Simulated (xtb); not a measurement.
## Geometry relaxation, with input and output: CH4Cl2HfO (part 1 of 4)

- system: CH4Cl2HfO, SMILES [CH3][Hf]([OH])([Cl])[Cl]
- method: GFN-FF (xtb 6.7.1)

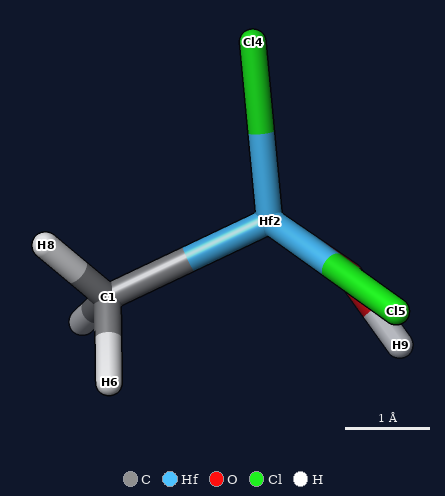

Figure 1. The starting structure (stick view, seen at a tilt; atoms are numbered from 1 in the order of the input). Sticks mark near contacts. Bond lengths as drawn: Cl–Hf 2.18 to 2.38 Å, C–H 1.01 to 1.22 Å, C–Hf 2.15 Å, Hf–O 2.02 Å and H–O 1.03 Å.

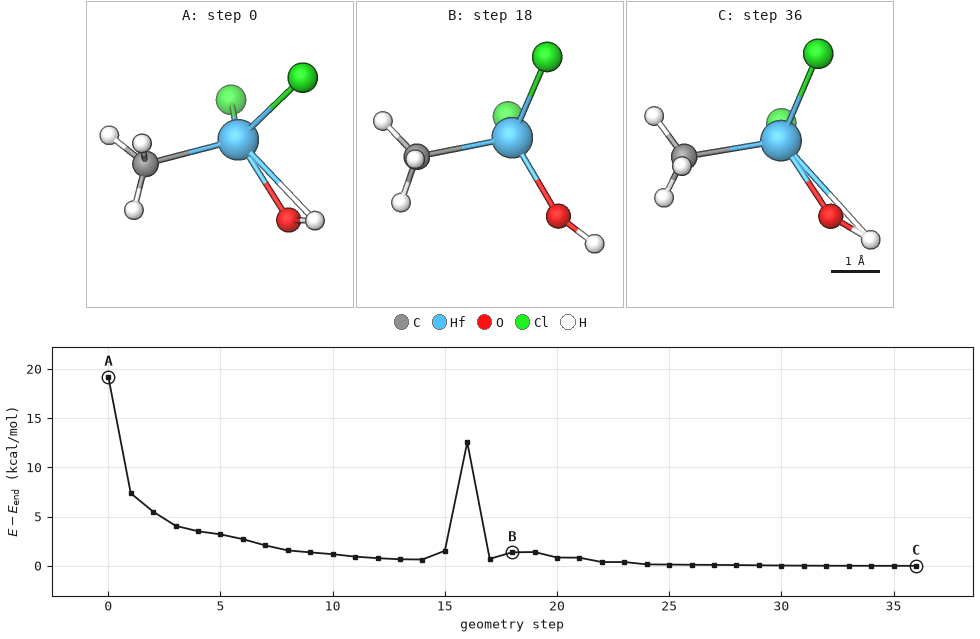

Figure 2. Frames of the relaxation (ball-and-stick view, seen at a tilt) above the curves, on which the letters mark them (steps are counted from 0).

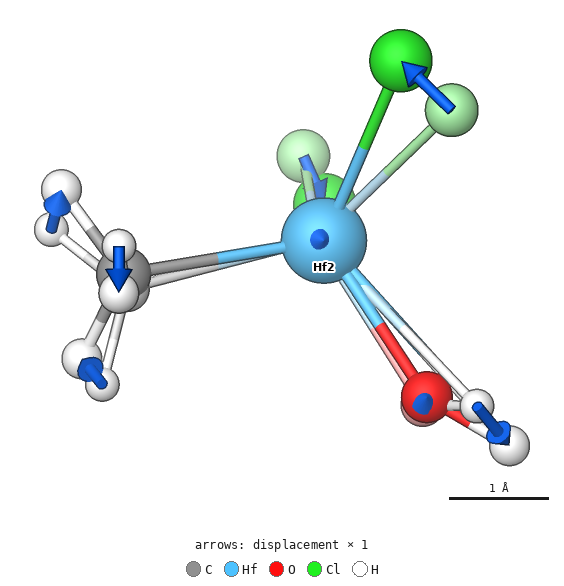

Figure 3. Start (faint) and end (solid) with the displacements as blue arrows, at true length (ball-and-stick view, seen at a tilt). The two geometries are laid on each other by the best rigid fit. The atom that moves furthest after the best rigid fit is Cl5 (0.73 Å). By element the largest moves are Cl 0.73 Å, H 0.72 Å, O 0.36 Å, Hf 0.24 Å, C 0.18 Å. Distances before and after: Hf2–H9 2.636 → 2.853 Å, C1–H6 1.217 → 1.088 Å, Hf2–Cl5 2.383 → 2.265 Å, Hf2–Cl4 2.182 → 2.265 Å. Among the angles that change: Hf2–O3–H9 115.6° → 151.3°, Cl5–Hf2–H9 74.1° → 106.3°, Cl4–Hf2–H9 135.4° → 106.4°. Over 36 geometry steps the energy falls by 19.2 kcal/mol. (Atoms are counted from 1 in the order of the input.)

These pictures come from the run below.

The input (input.xyz)
```
9
start
C     -0.87159    -0.38036     1.05606
Hf     0.03028     0.14394    -0.82543
O      1.90736    -0.58339    -0.63802
Cl    -1.24594    -0.47234    -2.48440
Cl     0.77636     2.39905    -1.01326
H     -0.79388     0.59359     1.78168
H     -0.46737    -1.13306     1.58608
H     -1.96679    -0.48550     0.91548
H      2.61881     0.09355    -0.32856
```

Launch command:
```bash
xtb input.xyz --gfnff --uhf 0 --opt tight > out.txt
```

Log
```
* xtb version 6.7.1
   ID    Z sym.   atoms
    1    6 C      1
    2   72 Hf     2
    3    8 O      3
    4   17 Cl     4, 5
    5    1 H      6-9

           -------------------------------------------------
          |                Calculation Setup                |
           -------------------------------------------------

          program call               : xtb input.xyz --gfnff --uhf 0 --opt tight
          coordinate file            : input.xyz
          omp threads                :                     1

          ==================== Thresholds ====================
          CN  :   150.00000
          rep :   500.00000
          disp:  2500.00000
          HB1 :   250.00000
          HB2 :   450.00000

          Pauling EN used:
          Z : 1  EN :  2.20
          Z : 6  EN :  2.55
          Z : 8  EN :  3.44
          Z :17  EN :  3.16
          Z :72  EN :  1.30
          electric field strengths (au): 0.000

           -------------------------------------------------
          |           Force Field Initialization            |
           -------------------------------------------------

          distances ...
          ----------------------------------------
          generating topology and atomic info file ...
          pair mat ...
          computing topology distances matrix with Floyd-Warshall algo ...
          making topology EEQ charges ...
          #fragments for EEQ constrain: 1
          ----------------------------------------
          generating topology and atomic info file ...
          pair mat ...
          computing topology distances matrix with Floyd-Warshall algo ...
          making topology EEQ charges ...
          #fragments for EEQ constrain: 1
          rings ...
          # BATM   30
          # H in HB   1

  atom   neighbors  erfCN metchar sp-hybrid imet pi  qest     coordinates
    1  C       4    3.45   0.00         3    0    0  -0.092   -1.647066   -0.718776    1.995664
    2  Hf      4    3.53   0.09         3    2    0   0.422    0.057221    0.272007   -1.559837
    3  O       2    1.90   0.00         3    0    0  -0.439    3.604388   -1.102447   -1.205683
    4  Cl      1    0.98   0.00         0    0    0  -0.155   -2.354485   -0.892593   -4.694836
    5  Cl      1    0.97   0.00         0    0    0  -0.155    1.467108    4.533547   -1.914784
    6  H       1    0.93   0.03         0    0    0   0.059   -1.500216    1.121723    3.366887
    7  H       1    0.99   0.00         0    0    0   0.059   -0.883201   -2.141173    2.997257
    8  H       1    0.98   0.01         0    0    0   0.059   -3.716694   -0.917462    1.730006
    9  H       1    0.99   0.03         0    0    0   0.240    4.948834    0.176784   -0.620888

          #atoms :   9
          #bonds :   8
          #angl  :   13
          #tors  :   12
          #nmol  :   1
          #optfrag :   1
           -------------------------------------------------
          |                   G F N - F F                   |
          |          A general generic force-field          |
          |                  Version 1.0.3                  |
           -------------------------------------------------
          Number of HB bonds (bound hydrogen)     6
          Number of HB bonds (unbound hydrogen)   12
          Number of XB bonds                      0

 E+G (total)                   0 d,  0 h,  0 min,  0.000 sec
 distance/D3 list               ...        0 min,  0.000 sec (  0.880%)
 non bonded repulsion           ...        0 min,  0.000 sec ( 13.659%)
 dCN                            ...        0 min,  0.000 sec (  4.128%)
 EEQ energy and q               ...        0 min,  0.000 sec ( 12.425%)
 D3                             ...        0 min,  0.000 sec ( 11.890%)
 EEQ gradient                   ...        0 min,  0.000 sec (  4.747%)
 bonds                          ...        0 min,  0.000 sec (  8.141%)
 bend and torsion               ...        0 min,  0.000 sec ( 12.948%)
 bonded ATM                     ...        0 min,  0.000 sec (  6.568%)
 HB/XB (incl list setup)        ...        0 min,  0.000 sec ( 20.257%)

         :::::::::::::::::::::::::::::::::::::::::::::::::::::
         ::                     SUMMARY                     ::
         :::::::::::::::::::::::::::::::::::::::::::::::::::::
         :: total energy              -1.162109620297 Eh    ::
         :: gradient norm              0.159999790260 Eh/a0 ::
         ::.................................................::
         :: bond energy               -1.075765759076 Eh    ::
         :: angle energy               0.005088787373 Eh    ::
         :: torsion energy             0.003843406094 Eh    ::
         :: repulsion energy           0.043305763225 Eh    ::
         :: electrostat energy        -0.134059428697 Eh    ::
         :: dispersion energy         -0.004491147630 Eh    ::
         :: HB energy                 -0.000001086694 Eh    ::
         :: XB energy                  0.000000000000 Eh    ::
         :: bonded atm energy         -0.000030154891 Eh    ::
         :: external energy            0.000000000000 Eh    ::
         :: add. restraining           0.000000000000 Eh    ::
         :: total charge              -0.000000000000 e     ::
         :::::::::::::::::::::::::::::::::::::::::::::::::::::

      -----------------------------------------------------------
     |                   =====================                   |
     |                        A N C O P T                        |
     |                   =====================                   |
     |               Approximate Normal Coordinate               |
     |                Rational Function Optimizer                |
      -----------------------------------------------------------
      -----------------------------------------------------------
     |                   =====================                   |
     |                        A N C O P T                        |
     |                   =====================                   |
     |               Approximate Normal Coordinate               |
     |                Rational Function Optimizer                |
      -----------------------------------------------------------

          ...................................................
          :                      SETUP                      :
          :.................................................:
          :   optimization level             tight          :
          :   max. optcycles                   200          :
          :   ANC micro-cycles                  20          :
          :   degrees of freedom                21          :
          :.................................................:
          :   RF solver                   davidson          :
          :   write xtbopt.log                true          :
          :   linear?                        false          :
          :   energy convergence         0.1000000E-05 Eh   :
          :   grad. convergence          0.8000000E-03 Eh/α :
          :   maxmium RF displ.          1.0000000          :
          :   Hlow (freq-cutoff)         0.1000000E-01      :
          :   Hmax (freq-cutoff)         5.0000000          :
          :   S6 in model hess.         20.0000000          :
          ...................................................

generating ANC from exact Hessian ...
Using GFN-FF Lindh-Hessian
 Shifting diagonal of input Hessian by    9.8640283025685713E-003
 Lowest  eigenvalues of input Hessian
    0.000000    0.000000    0.000000    0.000000    0.000000    0.000000
    0.010000    0.010654    0.011036    0.011412    0.011870    0.013710
    0.016570    0.029202    0.045040    0.060391    0.083757    0.136791
 Highest eigenvalues
    0.359401    0.426718    0.741926    1.096561    1.190609    1.461197

........................................................................
.............................. CYCLE    1 ..............................
........................................................................
     iter. time                 ...        0 min,  0.000 sec
 * total energy  :    -1.1621096 Eh     change        0.0000000E+00 Eh
   gradient norm :     0.1599965 Eh/α   predicted     0.0000000E+00 (   0.00%)
   displ. norm   :     0.3312922 α      lambda       -0.3315383E-01
   maximum displ.:     0.1265195 α      in ANC's #11, #12, #10, ...

........................................................................
.............................. CYCLE    2 ..............................
........................................................................
     iter. time                 ...        0 min,  0.000 sec
 * total energy  :    -1.1809735 Eh     change       -0.1886386E-01 Eh
   gradient norm :     0.0569779 Eh/α   predicted    -0.1839631E-01 (  -2.48%)
   displ. norm   :     0.4072769 α      lambda       -0.1003812E-01
   maximum displ.:     0.2047020 α      in ANC's #4, #2, #3, ...

........................................................................
.............................. CYCLE    3 ..............................
........................................................................
     iter. time                 ...        0 min,  0.000 sec
 * total energy  :    -1.1839480 Eh     change       -0.2974513E-02 Eh
   gradient norm :     0.0315113 Eh/α   predicted    -0.5851597E-02 (  96.72%)
   displ. norm   :     0.2410888 α      lambda       -0.3548357E-02
   maximum displ.:     0.1220741 α      in ANC's #2, #7, #10, ...

........................................................................
.............................. CYCLE    4 ..............................
........................................................................
     iter. time                 ...        0 min,  0.000 sec
 * total energy  :    -1.1862442 Eh     change       -0.2296234E-02 Eh
   gradient norm :     0.0144404 Eh/α   predicted    -0.1877301E-02 ( -18.24%)
   displ. norm   :     0.2807272 α      lambda       -0.1360382E-02
   maximum displ.:     0.1656759 α      in ANC's #2, #4, #6, ...

........................................................................
.............................. CYCLE    5 ..............................
........................................................................
     iter. time                 ...        0 min,  0.000 sec
 * total energy  :    -1.1871250 Eh     change       -0.8807470E-03 Eh
   gradient norm :     0.0096091 Eh/α   predicted    -0.7337980E-03 ( -16.68%)
   displ. norm   :     0.3418525 α      lambda       -0.1042801E-02
   maximum displ.:     0.1561969 α      in ANC's #1, #2, #3, ...

........................................................................
.............................. CYCLE    6 ..............................
........................................................................
     iter. time                 ...        0 min,  0.000 sec
 * total energy  :    -1.1876266 Eh     change       -0.5016311E-03 Eh
   gradient norm :     0.0253999 Eh/α   predicted    -0.5823333E-03 (  16.09%)
   displ. norm   :     0.2616152 α      lambda       -0.1034898E-02
   maximum displ.:     0.2062308 α      in ANC's #1, #4, #11, ...

........................................................................
.............................. CYCLE    7 ..............................
........................................................................
     iter. time                 ...        0 min,  0.000 sec
 * total energy  :    -1.1884044 Eh     change       -0.7778132E-03 Eh
   gradient norm :     0.0124182 Eh/α   predicted    -0.5528658E-03 ( -28.92%)
   displ. norm   :     0.3970826 α      lambda       -0.1284755E-02
   maximum displ.:     0.3300865 α      in ANC's #1, #11, #9, ...

........................................................................
.............................. CYCLE    8 ..............................
........................................................................
     iter. time                 ...        0 min,  0.000 sec
 * total energy  :    -1.1894172 Eh     change       -0.1012780E-02 Eh
   gradient norm :     0.0095680 Eh/α   predicted    -0.7436611E-03 ( -26.57%)
   displ. norm   :     0.5912351 α      lambda       -0.1316076E-02
   maximum displ.:     0.5097008 α      in ANC's #1, #11, #4, ...

........................................................................
.............................. CYCLE    9 ..............................
........................................................................
     iter. time                 ...        0 min,  0.000 sec
 * total energy  :    -1.1902244 Eh     change       -0.8071659E-03 Eh
   gradient norm :     0.0138793 Eh/α   predicted    -0.8880616E-03 (  10.02%)
   displ. norm   :     0.3133039 α      lambda       -0.7075154E-03
   maximum displ.:     0.2687592 α      in ANC's #1, #2, #11, ...

........................................................................
.............................. CYCLE   10 ..............................
........................................................................
     iter. time                 ...        0 min,  0.000 sec
 * total energy  :    -1.1905427 Eh     change       -0.3182845E-03 Eh
   gradient norm :     0.0112973 Eh/α   predicted    -0.3884824E-03 (  22.06%)
   displ. norm   :     0.3321130 α      lambda       -0.6534894E-03
   maximum displ.:     0.2646087 α      in ANC's #1, #6, #11, ...
```

The xtb run behind this (9 atoms in its input) took 0.05 s (wall time) on one thread of Intel Xeon at 2.7 GHz. The host was shared, so the time is rough.
